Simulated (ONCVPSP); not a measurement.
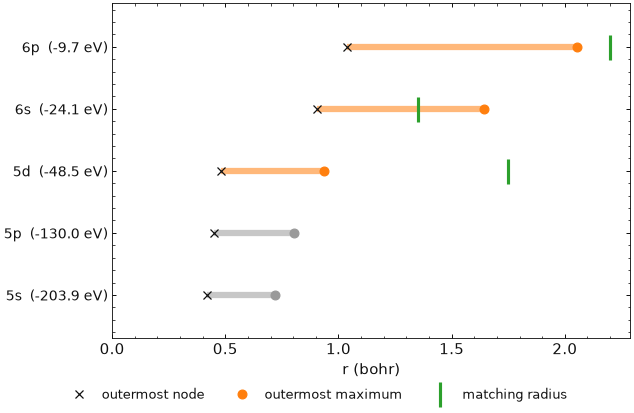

**Figure 1.** Outer shells of the all-electron reference atom: each bar runs from the outermost node (or the nucleus) to the outermost maximum of u(r); the tick is the radius chosen for the pseudo-wave. Shells without a tick have no pseudo-wave of their own. Levels, nodes and maxima are from ld1.x, scalar-relativistic.

- Radii against the shells: 5d: 1.75 bohr, outside the maximum; 6s: 1.35 bohr, between node and maximum; 6p: 2.20 bohr, outside the maximum.

# Rn: pseudopotential generation

System: radon (Rn, Z = 86), core [Xe] 4f14, reference valence 5d10 6s2 6p5.75 (an ion of charge +0.25), valence charge 18.
Method: ONCV potential, PBEsol, scalar-relativistic, made with ONCVPSP 4.0.1.

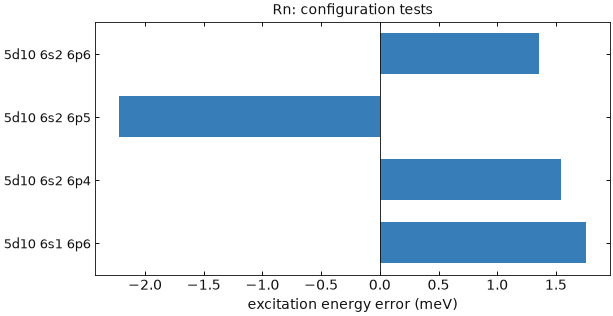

**Figure 2.** Errors, all-electron minus pseudo, of the energies of valence configurations relative to the unpolarised reference 5d10 6s2 6p5.75.

- Worst configuration: 5d10 6s2 6p5 (charge +1): the error is -2.2 meV on an all-electron energy of +9.60 eV relative to the reference, or 0.023 %.
- Configurations within 10 meV and within 50 meV: 4 and 4 of 4.
- Errors in meV: 5d10 6s2 6p6: +1.4; 5d10 6s2 6p5: -2.2; 5d10 6s2 6p4: +1.5; 5d10 6s1 6p6: +1.8. The potential isn't sound: its ghost test gives GHOST(-) flagged for s at -180.7 eV, p at -307.5 eV; GHOST(+) flagged for s at 139.8 eV (flags above 300 eV left out).

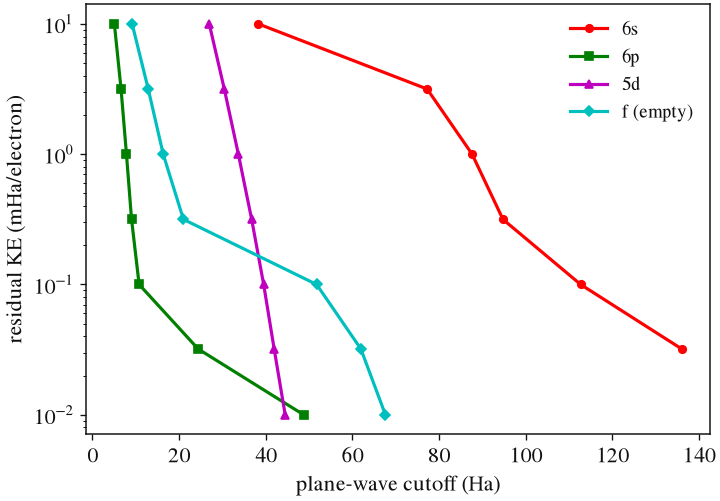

**Figure 3.** Residual kinetic energy of the pseudo-waves (the first of each channel, and further valence shells) beyond the plane-wave cutoff, as the generator prints it.

- Cutoffs for the occupied states: 88 Ha for 1 mHa and 113 Ha for 0.1 mHa per electron. The first is set by 6s.
- Cutoffs for 1 mHa per electron: 6s: 88 Ha; 5d: 34 Ha; f (empty): 16 Ha; 6p: 7.9 Ha.
- Hardest wave at 1 mHa per electron: 6s, with rc = 1.35 bohr and qcut = 3.8 1/bohr. The optimisation minimises, but can't always remove, the kinetic energy above qcut²/2 = 7.2 Ha, and a larger rc would as a rule soften the wave at some cost in transferability.

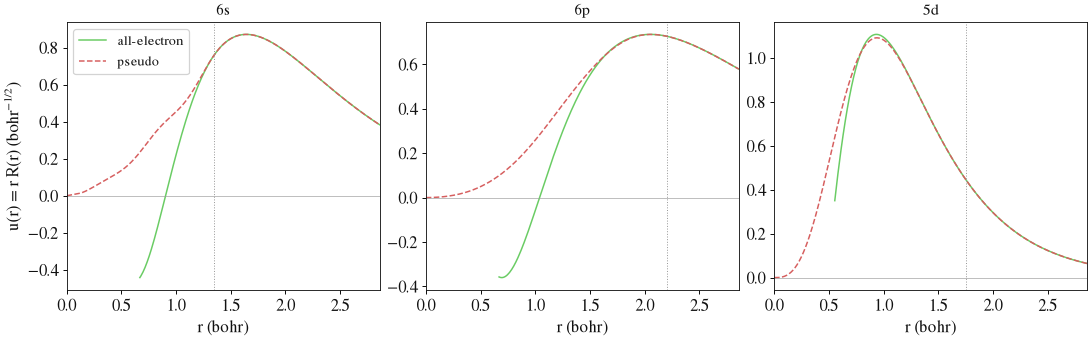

**Figure 4.** All-electron valence functions (solid) with their pseudo partners (dashed). Dotted lines mark the matching radii. The innermost oscillations of some all-electron curves aren't drawn. Pseudo-waves: 6s has no node; 6p has no node; 5d has no node.

These pictures come from the run below.

**The input**
```
# ATOM AND REFERENCE CONFIGURATION
# atsym  z   nc   nv     iexc    psfile
  Rn 86.00   12    3  -116133      upf
#
#   n    l    f
    1    0    2.00
    2    0    2.00
    2    1    6.00
    3    0    2.00
    3    1    6.00
    3    2   10.00
    4    0    2.00
    4    1    6.00
    4    2   10.00
    4    3   14.00
    5    0    2.00
    5    1    6.00
    5    2   10.00
    6    0    2.00
    6    1    5.75
#
# PSEUDOPOTENTIAL AND OPTIMIZATION
# lmax
    3
#
#   l,   rc,      ep,       ncon, nbas, qcut
    0    1.35    0.00    3    7    3.80
    1    2.20    0.00    4    9    4.40
    2    1.75    0.00    4    8   10.70
    3    1.70    0.20    4    7    5.80
#
# LOCAL POTENTIAL
# lloc, lpopt,  rc(5),   dvloc0
    4    5    0.90    0.00
#
# VANDERBILT-KLEINMAN-BYLANDER PROJECTORs
# l, nproj, debl
    0    2    3.30
    1    1    2.50
    2    3    3.50
    3    1    3.10
#
# MODEL CORE CHARGE
# icmod, fcfact, rcfact
    0    0.00    0.00
#
# LOG DERIVATIVE ANALYSIS
# epsh1, epsh2, depsh
   -3.00    5.00    0.02
#
# OUTPUT GRID
# rlmax, drl
    6.00    0.01
#
# TEST CONFIGURATIONS
# ncnf
    4
# nvcnf
#   n    l    f
    3
    5    2   10.00
    6    0    2.00
    6    1    6.00
#
    3
    5    2   10.00
    6    0    2.00
    6    1    5.00
#
    3
    5    2   10.00
    6    0    2.00
    6    1    4.00
#
    3
    5    2   10.00
    6    0    1.00
    6    1    6.00
#
```

Command:
```bash
oncvpsp.x < Rn.dat > Rn.out
```

**Log (extracts)**
```
ONCVPSP  (Optimized Norm-Conservinng Vanderbilt PSeudopotential)
scalar-relativistic version 4.0.1

#   n    l    f        energy (Ha)
    1    0    2.00    -3.6242966E+03
    2    0    2.00    -6.6004256E+02
    2    1    6.00    -5.5951445E+02
    3    0    2.00    -1.6193029E+02
    3    1    6.00    -1.3351966E+02
    3    2   10.00    -1.0635424E+02
    4    0    2.00    -3.8652383E+01
    4    1    6.00    -2.9354163E+01
    4    2   10.00    -1.9159776E+01
    4    3   14.00    -8.0459098E+00
    5    0    2.00    -7.4923071E+00
    5    1    6.00    -4.7760692E+00
    5    2   10.00    -1.7813488E+00
    6    0    2.00    -8.8478244E-01
    6    1    5.75    -3.5699725E-01

Reference configufation results
  iterations    24
  all-electron total energy (Ha)   -2.35504628D+04

Begin loop to  construct optimized pseudo wave functions
and semi-local pseudopoentials for all angular momenta

   Wellstate for l =  0  n =  8
     eigenvalue =   2.4152
     asymptotic potential =   2.9152
     half-point radius =  3.3617

Calculating optimized projector #   1

 for l=   0

    Fraction of norm inside rc  0.180094
    Optimizing pswf for qcut=   3.80 a_B^-1,  ecut=   7.23 Ha
    Residual kinetic energy error=  2.38D-02 Ha

    Energy error per electron        Cutoff
         Ha          eV             Ha
         0.01000     0.27211       38.27
         0.00100     0.02721       87.64
         0.00010     0.00272      112.69

Calculating optimized projector #   2

 for l=   0

    Fraction of norm inside rc  0.063727
    Optimizing pswf for qcut=   3.80 a_B^-1,  ecut=   7.23 Ha
    Residual kinetic energy error=  5.07D-02 Ha

    Energy error per electron        Cutoff
         Ha          eV             Ha
         0.01000     0.27211        8.96
         0.00100     0.02721       17.89
         0.00010     0.00272      111.52
         0.00001     0.00027      136.66

Calculating optimized projector #   1

 for l=   1

    Fraction of norm inside rc  0.444731
    Optimizing pswf for qcut=   4.39 a_B^-1,  ecut=   9.64 Ha
    Residual kinetic energy error=  1.46D-04 Ha

    Energy error per electron        Cutoff
         Ha          eV             Ha
         0.01000     0.27211        5.06
         0.00100     0.02721        7.85
         0.00010     0.00272       10.77
         0.00001     0.00027       48.76

   Wellstate for l =  2  n =  7
     eigenvalue =   1.7187
     asymptotic potential =   2.2187
     half-point radius =  3.6264

   Wellstate for l =  2  n =  8
     eigenvalue =   5.2187
     asymptotic potential =   5.7187
     half-point radius =  3.0493

Calculating optimized projector #   1

 for l=   2

    Fraction of norm inside rc  0.941217
    Optimizing pswf for qcut=  10.71 a_B^-1,  ecut=  57.34 Ha
    Residual kinetic energy error=  8.49D-09 Ha

    Energy error per electron        Cutoff
         Ha          eV             Ha
         0.01000     0.27211       26.97
         0.00100     0.02721       33.68
         0.00010     0.00272       39.52
         0.00001     0.00027       44.49

Calculating optimized projector #   2

 for l=   2

    Fraction of norm inside rc  0.116721
    Optimizing pswf for qcut=  10.71 a_B^-1,  ecut=  57.34 Ha
    Residual kinetic energy error=  3.23D-09 Ha

    Energy error per electron        Cutoff
         Ha          eV             Ha
         0.01000     0.27211       23.62
         0.00100     0.02721       30.85
         0.00010     0.00272       37.14
         0.00001     0.00027       42.34

Calculating optimized projector #   3

 for l=   2

    Fraction of norm inside rc  0.127404
    Optimizing pswf for qcut=  10.71 a_B^-1,  ecut=  57.34 Ha
    Residual kinetic energy error=  1.48D-08 Ha

    Energy error per electron        Cutoff
         Ha          eV             Ha
         0.01000     0.27211       27.17
         0.00100     0.02721       33.67
         0.00010     0.00272       39.59
         0.00001     0.00027       45.07

   Wellstate for l =  3  n =  5
     eigenvalue =   0.2000
     asymptotic potential =   0.7000
     half-point radius = 11.1514

Calculating optimized projector #   1

 for l=   3

    Fraction of norm inside rc  0.016744
    Optimizing pswf for qcut=   5.79 a_B^-1,  ecut=  16.75 Ha
    Residual kinetic energy error=  8.43D-04 Ha

    Energy error per electron        Cutoff
         Ha          eV             Ha
         0.01000     0.27211        9.16
         0.00100     0.02721       16.33
         0.00010     0.00272       51.75
         0.00001     0.00027       67.63

Construct Vanderbilt / Kleinmman-Bylander projectors

B matrix Hermiticity error, ll=   0
   1   2   -3.5454E-04

  Orthonormal projector coefficients  2.7133E+01  9.8077E+00

B matrix Hermiticity error, ll=   2
   1   2   -6.0201E-04
   1   3    1.1353E-03
   2   3    3.3818E-04

  Orthonormal projector coefficients  1.4041E+01  2.8463E+00  1.8488E-01

Pseudoatom total energy -109.230706

Diagnostic tests using Vanderbilt-Kleinman-Bylander pseudopotentials
  1 or more projectors used as specified by nproj input data

   l    rcore       rmatch      e in        delta e   norm test  slope test

   0   1.3548765   1.3960135  -0.8847824  -0.0001052   1.0000075   1.0003325
run_diag: lschvkbbe ERROR   2   1   0  60  2.41521755E+00  2.12369579E+00
   0   1.3548765   1.3960135   2.4152175  -0.2915218   0.1015750   0.1234691

   1   2.2127591   2.2799433  -0.3569973  -0.0000014   1.0000001   1.0000144

   2   1.7523179   1.8055220  -1.7813488   0.0000116   1.0002360   1.0002514
   2   1.7523179   1.8055220   1.7186512   0.0000758   1.0003023   1.0003023
   2   1.7523179   1.8055220   5.2186513   0.0001193   1.0005399   1.0005399

   3   1.7006815   1.7523179   0.2000000   0.0000166   1.0000050   1.0000050

 Testing for bound ghosts
   n   l    E NL Schr. Eq   E Basis Diag.   E Cutoff

       0                       -6.642233    140.99  WARNING - GHOST(-)
   1   0       -0.884888       -0.872385    140.99

       1                      -11.299532     61.56  WARNING - GHOST(-)
   2   1       -0.356999       -0.355693     61.56

   3   2       -1.781337       -1.781334    145.06

 Testing for highly-localized positive-energy ghosts
       l    <radius>/rc     E Basis Diag.   E Cutoff

       0        0.263016        5.136084    140.99  WARNING - GHOST(+)

       3        0.873376       25.448590     73.80  WARNING - GHOST(+)

Test configuration 0

   n   l     f        eae           eps        diff
   1   0  2.0000-3624.29656500
   2   0  2.0000 -660.04256232
   2   1  6.0000 -559.51445251
   3   0  2.0000 -161.93029362
   3   1  6.0000 -133.51965781
   3   2 10.0000 -106.35423663
   4   0  2.0000  -38.65238286
   4   1  6.0000  -29.35416269
   4   2 10.0000  -19.15977574
   4   3 14.0000   -8.04590977
   5   0  2.0000   -7.49230706
   5   1  6.0000   -4.77606915
   5   2 10.0000   -1.78134876   -1.78133715    1.16D-05
   6   0  2.0000   -0.88478244   -0.88488767   -1.05D-04
   6   1  5.7500   -0.35699725   -0.35699867   -1.42D-06

    Total energies and differences
      AE_ref= -2.35504628D+04  AE_tst= -2.35504628D+04  dif=  0.00D+00
      PS_ref= -1.09230706D+02  PS_tst= -1.09230706D+02  dif=  1.85D-13
      PSP excitation error= -1.85D-13

Test configuration 1

   n   l     f        eae           eps        diff
   1   0  2.0000-3624.21371248
   2   0  2.0000 -659.95990725
   2   1  6.0000 -559.43178109
   3   0  2.0000 -161.84772537
   3   1  6.0000 -133.43708869
   3   2 10.0000 -106.27166998
   4   0  2.0000  -38.56988159
   4   1  6.0000  -29.27166990
   4   2 10.0000  -19.07729344
   4   3 14.0000   -7.96343798
   5   0  2.0000   -7.41003682
   5   1  6.0000   -4.69385966
   5   2 10.0000   -1.69940820   -1.70003665   -6.28D-04
   6   0  2.0000   -0.80632259   -0.80660006   -2.77D-04
   6   1  6.0000   -0.28438603   -0.28445483   -6.88D-05

    Total energies and differences
      AE_ref= -2.35504628D+04  AE_tst= -2.35505429D+04  dif= -8.01D-02
      PS_ref= -1.09230706D+02  PS_tst= -1.09310840D+02  dif= -8.01D-02
      PSP excitation error=  4.99D-05

Test configuration 2

   n   l     f        eae           eps        diff
   1   0  2.0000-3624.56350832
   2   0  2.0000 -660.30861513
   2   1  6.0000 -559.78057614
   3   0  2.0000 -162.19594216
   3   1  6.0000 -133.78530939
   3   2 10.0000 -106.61988045
   4   0  2.0000  -38.91770712
   4   1  6.0000  -29.61944483
   4   2 10.0000  -19.42500797
   4   3 14.0000   -8.31109266
   5   0  2.0000   -7.75652357
   5   1  6.0000   -5.03997864
   5   2 10.0000   -2.04403064   -2.04159222    2.44D-03
   6   0  2.0000   -1.13402878   -1.13346146    5.67D-04
   6   1  5.0000   -0.58743943   -0.58715448    2.85D-04

    Total energies and differences
      AE_ref= -2.35504628D+04  AE_tst= -2.35501099D+04  dif=  3.53D-01
      PS_ref= -1.09230706D+02  PS_tst= -1.08877748D+02  dif=  3.53D-01
      PSP excitation error= -8.18D-05

Test configuration 3

   n   l     f        eae           eps        diff
   1   0  2.0000-3624.95676342
   2   0  2.0000 -660.69993079
   2   1  6.0000 -560.17204104
   3   0  2.0000 -162.58634723
   3   1  6.0000 -134.17571908
   3   2 10.0000 -107.01028061
   4   0  2.0000  -39.30735655
   4   1  6.0000  -30.00899427
   4   2 10.0000  -19.81444303
   4   3 14.0000   -8.70041605
   5   0  2.0000   -8.14361795
   5   1  6.0000   -5.42633398
   5   2 10.0000   -2.42768308   -2.42099630    6.69D-03
   6   0  2.0000   -1.49303389   -1.49127456    1.76D-03
   6   1  4.0000   -0.91917542   -0.91839051    7.85D-04

    Total energies and differences
      AE_ref= -2.35504628D+04  AE_tst= -2.35493591D+04  dif=  1.10D+00
      PS_ref= -1.09230706D+02  PS_tst= -1.08127068D+02  dif=  1.10D+00
      PSP excitation error=  5.66D-05

Test configuration 4

   n   l     f        eae           eps        diff
   1   0  2.0000-3624.62927352
   2   0  2.0000 -660.37333686
   2   1  6.0000 -559.84509926
   3   0  2.0000 -162.26125878
   3   1  6.0000 -133.85059232
   3   2 10.0000 -106.68510176
   4   0  2.0000  -38.98303148
   4   1  6.0000  -29.68467095
   4   2 10.0000  -19.49012541
   4   3 14.0000   -8.37617474
   5   0  2.0000   -7.82010004
   5   1  6.0000   -5.10247573
   5   2 10.0000   -2.10212376   -2.10073788    1.39D-03
   6   0  1.0000   -1.17003651   -1.16888549    1.15D-03
   6   1  6.0000   -0.61296405   -0.61202850    9.36D-04

    Total energies and differences
      AE_ref= -2.35504628D+04  AE_tst= -2.35495581D+04  dif=  9.05D-01
      PS_ref= -1.09230706D+02  PS_tst= -1.08326119D+02  dif=  9.05D-01
      PSP excitation error=  6.47D-05
```

**Summary**

- outcome: generated, with a ghost state
- cutoffs needed: 88 Ha and 113 Ha (the cutoffs at which the residual kinetic energy of the hardest occupied pseudo-wave falls to 1 and 0.1 mHa per electron)
- ghost test: GHOST(-) flagged for s at -180.7 eV, p at -307.5 eV; GHOST(+) flagged for s at 139.8 eV (flags above 300 eV left out)
- largest excitation error: -2.2 meV (all-electron minus pseudo) for 5d10 6s2 6p5, out of 4 test configurations
- range over which the phases arctan(r R′/R) at the test radius agree within 0.05 rad (a looser test near the poles than one of phase shifts): s: over the whole range computed; p: up to about 1.0 Ha; d: over the whole range computed; f: up to about 3.4 Ha
- hardware: 1 CPU thread, shared host
- wall time: 6.2 s

**Notes**

The potential has a bound ghost state, so it can't be used as it stands.
